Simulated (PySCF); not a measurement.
Consider C$_{5}$H$_{5}$NO$_{2}$Si (SMILES C#C/C=C(\C#N)O[SiH2]O).

```xyz
14

C     3.7883    0.1662    0.6088
C     2.6515    0.4888    0.3871
C     1.3360    0.9013    0.1330
C     0.2977    0.0410    0.0592
C     0.5168   -1.3485    0.2370
N     0.6818   -2.4749    0.3756
O    -0.9494    0.4749   -0.1871
Si   -2.3761   -0.3431   -0.2538
O    -3.4391    0.7797   -0.7097
H     4.7771   -0.1257    0.8006
H     1.1620    1.9597   -0.0066
H    -2.6501   -0.8740    1.0782
H    -2.3824   -1.3190   -1.3271
H    -3.4148    1.6732   -0.3771
```

Geometry: GFN2-xTB.

Method: CAM-B3LYP/def2-SVPD, SCF density, gas phase (PySCF 2.14.0).

Question: What can the converged electron density and electron localisation function tell about the bonding?

Answer: C–N (1.15 Å): ρ at the midpoint is about 3.6 e/Å³; the ELF peaks at about 0.90 between the atoms: a multiple bond.
C–C (1.20 Å): the density is about 2.7 e/Å³ at the midpoint; the ELF peaks at about 0.85 between the atoms (a multiple bond).
C–O (1.34 Å): the density is about 2.4 e/Å³ at the midpoint; the ELF peaks at about 0.90 between the atoms; a shared but strongly polarised pair.
Si–O (1.61 Å): ρ at the midpoint is about 1.2 e/Å³; the ELF peaks at about 0.90 between the atoms: a short, strongly polar bond.

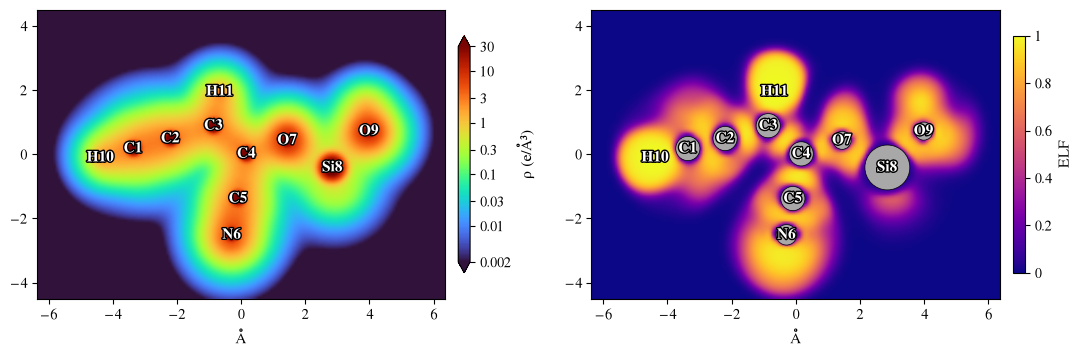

Computed electron density and electron localisation function on the plane of atoms C5, C4 and O7, in this order. Grey discs cover the atomic cores in the ELF map. 

Time and hardware: the TDDFT CAM-B3LYP/def2-SVPD run behind this (14 atoms in its input) needed 63 s on one thread of Arm Neoverse V1, with a peak memory of 1.1 GiB. The host was shared with other jobs, which can slow a run.
